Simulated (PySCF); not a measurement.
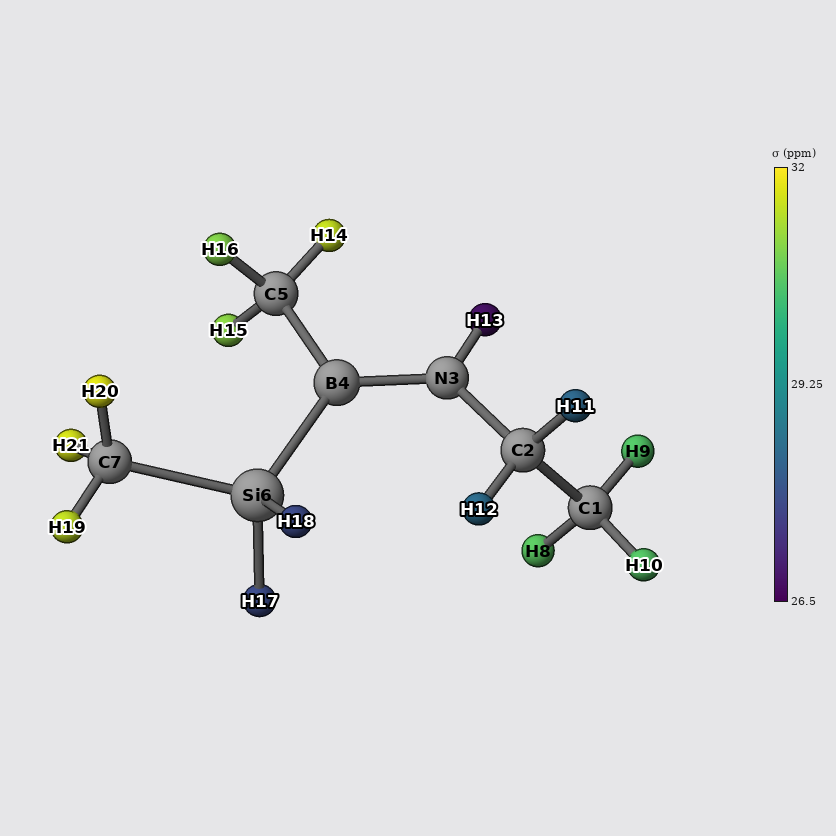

Atoms are coloured by their isotropic NMR shieldings (H only, the others grey). The computed structure is the end point of a GFN2-xTB optimisation. No frequency run is at hand to confirm it as a minimum. Properties computed with GIAO PBE0/pcSseg-1 NMR shielding, non-relativistic, gas phase (PySCF 2.14.0).

List the isotropic NMR shieldings of the H atoms.

| atom | σ (ppm) |
| --- | --- |
| H8 | 30.61 |
| H9 | 30.54 |
| H10 | 30.56 |
| H11 | 28.39 |
| H12 | 28.46 |
| H13 | 26.76 |
| H14 | 31.51 |
| H15 | 31.04 |
| H16 | 30.99 |
| H17 | 27.78 |
| H18 | 27.75 |
| H19 | 31.50 |
| H20 | 31.73 |
| H21 | 31.65 |

The geometry is semi-empirical. Around B, Si such bond lengths and angles can be off by a tenth of an ångström or more and by several degrees, and values that hang on the shape move with them.

Run time: a run of the PBE0/pcSseg-1 NMR shielding calculation behind this (21 atoms in its input) took 58 s of wall time on one thread of Arm Neoverse N1, with a peak memory of 0.91 GiB. The host was shared with other jobs.
